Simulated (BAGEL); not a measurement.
**C8H6BF3Se (SMILES CC#CB1C=CC=C(C(F)(F)F)[Se]1) at CASCI(4 orbitals)/pcseg-1 (density fitting with svp-jkfit, 3 roots)**

What is the energy difference between two shapes of C8H6BF3Se at CASCI(4 orbitals)/pcseg-1 (density fitting with svp-jkfit, 3 roots)? 

The results are computed with BAGEL 1.2.2.

4 further runs of the same task are left out: 4 that didn't finish.

## (1) The structure to begin with

C8H6BF3Se has 19 atoms, charge 0, and is taken as a singlet. SMILES: `CC#CB1C=CC=C(C(F)(F)F)[Se]1`. Geometry: a GFN2-xTB relaxation, a rough one for these elements and not checked as a minimum.

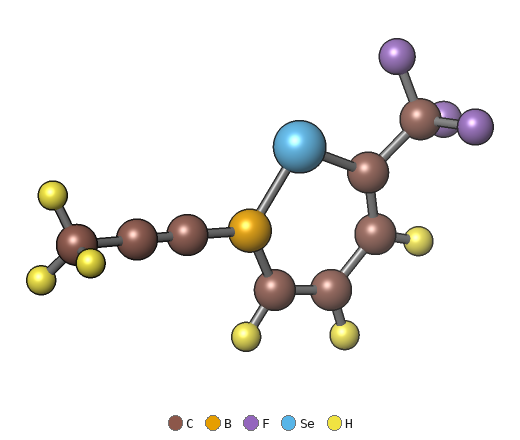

Viewed from a chosen angle; carbon brown, boron amber, fluorine purple, selenium blue, hydrogen yellow.

## (2) A single-point energy at CASCI(4 orbitals)/pcseg-1 (density fitting with svp-jkfit, 3 roots)

Contents of calc.json:

```json
{ "bagel": [

{
  "title": "molecule",
  "basis": "pcseg-1.json",
  "df_basis": "svp-jkfit",
  "angstrom": "true",
  "geometry": [
    { "atom": "C", "xyz": [   -4.691370,    0.539980,    0.007390 ] },
    { "atom": "C", "xyz": [   -3.265670,    0.318170,   -0.005360 ] },
    { "atom": "C", "xyz": [   -2.071410,    0.132400,   -0.011400 ] },
    { "atom": "B", "xyz": [   -0.592080,   -0.120970,   -0.016380 ] },
    { "atom": "C", "xyz": [   -0.009070,   -1.527790,   -0.007130 ] },
    { "atom": "C", "xyz": [    1.316260,   -1.833670,   -0.003080 ] },
    { "atom": "C", "xyz": [    2.371230,   -0.884390,   -0.009600 ] },
    { "atom": "C", "xyz": [    2.215590,    0.463920,   -0.031270 ] },
    { "atom": "C", "xyz": [    3.433200,    1.334320,    0.000980 ] },
    { "atom": "F", "xyz": [    4.453100,    0.840000,   -0.718430 ] },
    { "atom": "F", "xyz": [    3.908390,    1.497310,    1.251970 ] },
    { "atom": "F", "xyz": [    3.194080,    2.567540,   -0.470330 ] },
    { "atom": "Se", "xyz": [    0.600050,    1.392940,   -0.033100 ] },
    { "atom": "H", "xyz": [   -4.930800,    1.477850,   -0.493630 ] },
    { "atom": "H", "xyz": [   -5.044170,    0.591640,    1.037610 ] },
    { "atom": "H", "xyz": [   -5.204180,   -0.277700,   -0.499210 ] },
    { "atom": "H", "xyz": [   -0.692390,   -2.369090,   -0.000920 ] },
    { "atom": "H", "xyz": [    1.626540,   -2.871230,    0.006930 ] },
    { "atom": "H", "xyz": [    3.382720,   -1.271230,   -0.005040 ] }
  ]
},
{
  "title": "hf"
},
{
  "title": "fci",
  "nstate": 3,
  "ncore": 58,
  "norb": 4,
  "dipoles": "true"
}

]}
```

The basis set pcseg-1 is read from a file made from the Basis Set Exchange's data (not shown).

On the command line:

```sh
$ BAGEL_NUM_THREADS=1 BAGEL calc.json > calc.out
```

Standard output:

```text
* using 1 threads per process

  ===============================================================
  ===============================================================

  *** Geometry ***

  { "atom" : "C", "xyz" : [     -8.865404,      1.020414,      0.013965 ] },
  { "atom" : "C", "xyz" : [     -6.171222,      0.601254,     -0.010129 ] },
  { "atom" : "C", "xyz" : [     -3.914398,      0.250200,     -0.021543 ] },
  { "atom" : "B", "xyz" : [     -1.118869,     -0.228600,     -0.030954 ] },
  { "atom" : "C", "xyz" : [     -0.017140,     -2.887105,     -0.013474 ] },
  { "atom" : "C", "xyz" : [      2.487371,     -3.465134,     -0.005820 ] },
  { "atom" : "C", "xyz" : [      4.480975,     -1.671255,     -0.018141 ] },
  { "atom" : "C", "xyz" : [      4.186858,      0.876682,     -0.059092 ] },
  { "atom" : "C", "xyz" : [      6.487808,      2.521499,      0.001852 ] },
  { "atom" : "F", "xyz" : [      8.415139,      1.587370,     -1.357636 ] },
  { "atom" : "F", "xyz" : [      7.385787,      2.829506,      2.365880 ] },
  { "atom" : "F", "xyz" : [      6.035936,      4.851947,     -0.888795 ] },
  { "atom" : "Se", "xyz" : [      1.133930,      2.632275,     -0.062550 ] },
  { "atom" : "H", "xyz" : [     -9.317862,      2.792732,     -0.932826 ] },
  { "atom" : "H", "xyz" : [     -9.532100,      1.118038,      1.960799 ] },
  { "atom" : "H", "xyz" : [     -9.834475,     -0.524777,     -0.943370 ] },
  { "atom" : "H", "xyz" : [     -1.308427,     -4.476931,     -0.001739 ] },
  { "atom" : "H", "xyz" : [      3.073715,     -5.425838,      0.013096 ] },
  { "atom" : "H", "xyz" : [      6.392414,     -2.402277,     -0.009524 ] },

  Number of auxiliary basis functions:     1280

  Since a DF basis is specified, we compute 2- and 3-index integrals:
    o Being stored without compression. Storage requirement is 0.518 GB

  Number of basis functions:      225
  Number of electrons      :      120

    * METHOD: MOLECULE                             4.37

  *** RHF ***

  === Nuclear Repulsion ===
  1080.4776932572

      * DIIS with orbital gradients will be used.

  === RHF iteration (pcseg-1.json) ===
      0      -3028.16116096          0.01172480           2.95
      1      -3028.54745033          0.00821584           2.86
      2      -3028.75566268          0.00135113           3.06
      3      -3028.76357164          0.00071396           3.07
      4      -3028.76568727          0.00015070           2.69
      5      -3028.76588946          0.00008640           2.89
      6      -3028.76596855          0.00004664           2.79
      7      -3028.76600595          0.00001746           2.85
      8      -3028.76601031          0.00000759           3.26
      9      -3028.76601098          0.00000444           3.04
     10      -3028.76601118          0.00000280           2.10
     11      -3028.76601126          0.00000125           2.95
     12      -3028.76601128          0.00000081           2.99
     13      -3028.76601128          0.00000036           2.91
     14      -3028.76601128          0.00000015           3.08
     15      -3028.76601128          0.00000008           2.31
     16      -3028.76601128          0.00000005           2.21
     17      -3028.76601128          0.00000003           3.02
     18      -3028.76601128          0.00000002           2.52
     19      -3028.76601128          0.00000001           2.66
     20      -3028.76601128          0.00000000           3.17
    * SCF iteration converged.

    * Permanent dipole moment:
           (    1.279132,     1.053444,     0.020319) a.u.

    * METHOD: HF                                  64.21

  ---------------------------
        FCI calculation
  ---------------------------

  Performs exactly the same way as Knowles & Handy 1984 CPL

  o alpha-beta strings
      length:            12
  o size of the space
      determinant space:  36
      spin-adapted space: 20

  o single displacement lists (alpha)
      length:            36
  o single displacement lists (beta)
      length:            36
 Constructing space of all determinants that can formed by removing 1 electron from 2 alpha and 2 beta electrons.

 Space is made up of 4 determinants.
  o forming links

     guess   0:   closed 11..                 open ....
     guess   1:   closed 1...                 open .11.
     guess   2:   closed 1...                 open .1.1

  === FCI iteration ===

      0  0     -3028.76601128     8.13e-03      0.00
      0  1     -3028.55411724     4.91e-03      0.00
      0  2     -3028.50563590     6.00e-03      0.00

      1  0     -3028.77133717     1.73e-04      0.00
      1  1     -3028.55720552     3.43e-04      0.00
      1  2     -3028.51297767     8.33e-04      0.00

      2  0     -3028.77133893     4.85e-05      0.00
      2  1     -3028.55721837     8.85e-05      0.00
      2  2     -3028.51355152     3.43e-03      0.00

      3  0     -3028.77133906     3.41e-06      0.00
      3  1     -3028.55722058     8.70e-05      0.00
      3  2     -3028.55443883     3.68e-03      0.00

      4  0     -3028.77133906     3.55e-07      0.00
      4  1     -3028.55722127     2.19e-05      0.00
      4  2     -3028.55524669     6.44e-04      0.00

      5  0     -3028.77133906     2.13e-08      0.00
      5  1     -3028.55722132     2.27e-06      0.00
      5  2     -3028.55528155     6.44e-05      0.00

      6  0 *   -3028.77133906     2.17e-15      0.00
      6  1 *   -3028.55722132     6.67e-15      0.00
      6  2 *   -3028.55528193     1.52e-14      0.00

     * ci vector, state   0, <S^2> = -0.0000
       22..    -0.9939187372
       2.2.     0.0911536697
       2..2     0.0573180708

     * ci vector, state   1, <S^2> = 0.0000
       2ab.    -0.7000324705
       2ba.    -0.7000324705
       2..2     0.0779762121
       2b.a     0.0606575928
       2a.b     0.0606575928

     * ci vector, state   2, <S^2> = 0.0000
       a2b.    -0.6274443892
       b2a.    -0.6274443892
       a2.b     0.2952084362
       b2.a     0.2952084362
       bbaa    -0.0740192240
       aabb    -0.0740192240
       ba2.    -0.0735943597
       ab2.    -0.0735943597
       baab     0.0708015349
       abba     0.0708015349

    * Permanent dipole moment: state 0
           (    1.251997,     1.021764,     0.020791) a.u.

    * Permanent dipole moment: state 1
           (    1.735108,     0.342816,     0.011318) a.u.

    * Permanent dipole moment: state 2
           (    4.506080,     0.251676,     0.071587) a.u.

    * Permanent dipole moment: states 1 0
           (   -1.830555,    -1.202398,     0.024327) a.u.

    * Permanent dipole moment: states 2 0
           (    0.044874,     0.089982,    -0.079054) a.u.

    * Permanent dipole moment: states 2 1
           (    0.069927,     0.011226,    -0.012887) a.u.

    * METHOD: FCI                                  3.00

  ===============================================================
```

Run time: 72 s. Hardware: 1 thread of Intel Xeon 6975P-C (Granite Rapids), shared host; peak memory 1.5 GiB.

The roots found:

| excited state | energy (eV) |
| --- | --- |
| 1 | 5.826 |
| 2 | 5.879 |

## (3) The distorted shape, same level

Contents of job.json:

```json
{ "bagel" : [

{
  "title" : "molecule",
  "basis" : "pcseg-1.json",
  "df_basis" : "svp-jkfit",
  "angstrom" : "true",
  "geometry" : [
    { "atom" : "C", "xyz" : [   -4.581064,    0.564850,    0.006526 ] },
    { "atom" : "C", "xyz" : [   -3.184530,    0.396559,    0.040965 ] },
    { "atom" : "C", "xyz" : [   -1.950342,    0.117006,    0.128390 ] },
    { "atom" : "B", "xyz" : [   -0.670091,   -0.233668,   -0.098421 ] },
    { "atom" : "C", "xyz" : [    0.023769,   -1.615716,    0.010429 ] },
    { "atom" : "C", "xyz" : [    1.187682,   -1.883166,    0.001438 ] },
    { "atom" : "C", "xyz" : [    2.335488,   -0.809387,    0.001205 ] },
    { "atom" : "C", "xyz" : [    2.213601,    0.475920,   -0.000482 ] },
    { "atom" : "C", "xyz" : [    3.502689,    1.236338,    0.033337 ] },
    { "atom" : "F", "xyz" : [    4.271555,    0.884466,   -0.739434 ] },
    { "atom" : "F", "xyz" : [    3.894871,    1.495006,    1.311789 ] },
    { "atom" : "F", "xyz" : [    3.128531,    2.634124,   -0.519770 ] },
    { "atom" : "Se", "xyz" : [    0.484562,    1.455213,   -0.058066 ] },
    { "atom" : "H", "xyz" : [   -4.968427,    1.487288,   -0.557522 ] },
    { "atom" : "H", "xyz" : [   -5.005748,    0.584297,    1.036142 ] },
    { "atom" : "H", "xyz" : [   -5.184737,   -0.269784,   -0.626836 ] },
    { "atom" : "H", "xyz" : [   -0.631871,   -2.248251,   -0.128500 ] },
    { "atom" : "H", "xyz" : [    1.479623,   -2.850964,    0.088341 ] },
    { "atom" : "H", "xyz" : [    3.354939,   -1.320367,   -0.033841 ] }
  ]
},
{ "title" : "hf" },
{ "title" : "fci", "nstate" : 3, "ncore" : 58, "norb" : 4, "dipoles" : "true" }

]}
```

The basis set pcseg-1 is read from a file made from the Basis Set Exchange's data (not shown).

On the command line:

```sh
$ BAGEL_NUM_THREADS=1 BAGEL job.json > job.out
```

Standard output:

```text
* using 1 threads per process

  ===============================================================
  ===============================================================

  *** Geometry ***

  { "atom" : "C", "xyz" : [     -8.656956,      1.067412,      0.012332 ] },
  { "atom" : "C", "xyz" : [     -6.017890,      0.749388,      0.077413 ] },
  { "atom" : "C", "xyz" : [     -3.685612,      0.221109,      0.242622 ] },
  { "atom" : "B", "xyz" : [     -1.266288,     -0.441569,     -0.185989 ] },
  { "atom" : "C", "xyz" : [      0.044917,     -3.053261,      0.019708 ] },
  { "atom" : "C", "xyz" : [      2.244394,     -3.558668,      0.002717 ] },
  { "atom" : "C", "xyz" : [      4.413433,     -1.529520,      0.002277 ] },
  { "atom" : "C", "xyz" : [      4.183100,      0.899358,     -0.000911 ] },
  { "atom" : "C", "xyz" : [      6.619123,      2.336340,      0.062998 ] },
  { "atom" : "F", "xyz" : [      8.072069,      1.671399,     -1.397328 ] },
  { "atom" : "F", "xyz" : [      7.360239,      2.825152,      2.478922 ] },
  { "atom" : "F", "xyz" : [      5.912067,      4.977773,     -0.982223 ] },
  { "atom" : "Se", "xyz" : [      0.915689,      2.749954,     -0.109729 ] },
  { "atom" : "H", "xyz" : [     -9.388966,      2.810567,     -1.053564 ] },
  { "atom" : "H", "xyz" : [     -9.459493,      1.104161,      1.958025 ] },
  { "atom" : "H", "xyz" : [     -9.797733,     -0.509818,     -1.184548 ] },
  { "atom" : "H", "xyz" : [     -1.194063,     -4.248579,     -0.242830 ] },
  { "atom" : "H", "xyz" : [      2.796082,     -5.387541,      0.166940 ] },
  { "atom" : "H", "xyz" : [      6.339916,     -2.495132,     -0.063950 ] },

  Number of auxiliary basis functions:     1280

  Since a DF basis is specified, we compute 2- and 3-index integrals:
    o Being stored without compression. Storage requirement is 0.518 GB

  Number of basis functions:      225
  Number of electrons      :      120

    * METHOD: MOLECULE                             5.11

  *** RHF ***

  === Nuclear Repulsion ===
  1076.0535116569

      * DIIS with orbital gradients will be used.

  === RHF iteration (pcseg-1.json) ===
      0      -3027.92657776          0.01211186           2.79
      1      -3028.33183864          0.00847750           3.17
      2      -3028.55413738          0.00147285           3.03
      3      -3028.56283279          0.00087860           2.87
      4      -3028.56576363          0.00019339           2.98
      5      -3028.56604974          0.00010076           3.05
      6      -3028.56617546          0.00005710           2.18
      7      -3028.56624526          0.00002784           2.10
      8      -3028.56625991          0.00001570           2.24
      9      -3028.56626436          0.00000928           2.54
     10      -3028.56626528          0.00000604           3.00
     11      -3028.56626561          0.00000215           2.83
     12      -3028.56626564          0.00000119           3.11
     13      -3028.56626565          0.00000050           2.88
     14      -3028.56626565          0.00000026           2.81
     15      -3028.56626565          0.00000017           3.02
     16      -3028.56626565          0.00000012           3.04
     17      -3028.56626565          0.00000008           2.93
     18      -3028.56626565          0.00000005           2.52
     19      -3028.56626565          0.00000003           2.12
     20      -3028.56626565          0.00000001           2.83
     21      -3028.56626565          0.00000001           2.78
    * SCF iteration converged.

    * Permanent dipole moment:
           (    1.542522,     1.771763,     0.222319) a.u.

    * METHOD: HF                                  65.18

  ---------------------------
        FCI calculation
  ---------------------------

  Performs exactly the same way as Knowles & Handy 1984 CPL

  o alpha-beta strings
      length:            12
  o size of the space
      determinant space:  36
      spin-adapted space: 20

  o single displacement lists (alpha)
      length:            36
  o single displacement lists (beta)
      length:            36
 Constructing space of all determinants that can formed by removing 1 electron from 2 alpha and 2 beta electrons.

 Space is made up of 4 determinants.
  o forming links

     guess   0:   closed 11..                 open ....
     guess   1:   closed .1..                 open 1.1.
     guess   2:   closed 1...                 open .11.

  === FCI iteration ===

      0  0     -3028.56626565     5.43e-03      0.00
      0  1     -3028.38949098     6.95e-03      0.00
      0  2     -3028.35206338     1.22e-02      0.00

      1  0     -3028.56823912     5.05e-04      0.00
      1  1     -3028.39561723     9.54e-04      0.00
      1  2     -3028.36890827     2.09e-03      0.00

      2  0     -3028.56825429     5.61e-05      0.00
      2  1     -3028.39572506     2.08e-04      0.00
      2  2     -3028.36945374     3.77e-04      0.00

      3  0     -3028.56825446     3.69e-06      0.00
      3  1     -3028.39572864     2.86e-05      0.00
      3  2     -3028.36947216     9.71e-05      0.00

      4  0     -3028.56825446     2.60e-07      0.00
      4  1     -3028.39572871     2.81e-06      0.00
      4  2     -3028.36947316     1.26e-05      0.00

      5  0     -3028.56825446     1.41e-08      0.00
      5  1     -3028.39572871     2.44e-07      0.00
      5  2     -3028.36947318     2.08e-07      0.00

      6  0 *   -3028.56825446     1.85e-15      0.00
      6  1 *   -3028.39572871     1.39e-15      0.00
      6  2 *   -3028.36947318     1.46e-15      0.00

     * ci vector, state   0, <S^2> = -0.0000
       22..    -0.9979264645

     * ci vector, state   1, <S^2> = 0.0000
       a2b.     0.6572723316
       b2a.     0.6572723316
       2ab.     0.2298716316
       2ba.     0.2298716316
       b2.a     0.1077862526
       a2.b     0.1077862526

     * ci vector, state   2, <S^2> = -0.0000
       2ab.     0.6477050440
       2ba.     0.6477050440
       a2b.    -0.2180423649
       b2a.    -0.2180423649
       2.2.     0.2014986941
       a2.b    -0.0987539932
       b2.a    -0.0987539932

    * Permanent dipole moment: state 0
           (    1.473931,     1.722023,     0.221974) a.u.

    * Permanent dipole moment: state 1
           (    1.906032,     0.900111,     0.067025) a.u.

    * Permanent dipole moment: state 2
           (   -0.336485,     0.377828,     0.058452) a.u.

    * Permanent dipole moment: states 1 0
           (   -0.435484,    -0.180404,     0.110238) a.u.

    * Permanent dipole moment: states 2 0
           (   -1.706048,    -0.895033,    -0.037335) a.u.

    * Permanent dipole moment: states 2 1
           (   -0.377203,    -0.140238,     0.028934) a.u.

    * METHOD: FCI                                  2.82

  ===============================================================
```

Wall time 74 s (1 thread of Intel Xeon 6975P-C (Granite Rapids), shared host); peak memory 1.5 GiB.

The roots found:

| excited state | energy (eV) |
| --- | --- |
| 1 | 4.695 |
| 2 | 5.409 |

## (4) Summary of results

At CASCI(4 orbitals)/pcseg-1 (density fitting with svp-jkfit, 3 roots), 58 inactive orbitals:

| quantity | value |
| --- | --- |
| first shape: energy of the lowest of 3 roots | -3028.77134 Eh |
| first shape: dipole moment (lowest root) | 4.11 D |
| first shape: lowest excitation energy | 5.83 eV |
| distorted shape: energy of the lowest of 3 roots | -3028.56825 Eh |
| distorted shape: dipole moment (lowest root) | 5.79 D |
| distorted shape: lowest excitation energy | 4.69 eV |
| energy change with the atoms displaced | 5.526 eV |

With the atoms displaced the energy rises by 5.53 eV (533 kJ/mol). The first shape isn't relaxed at this level, so the change isn't measured from a minimum.
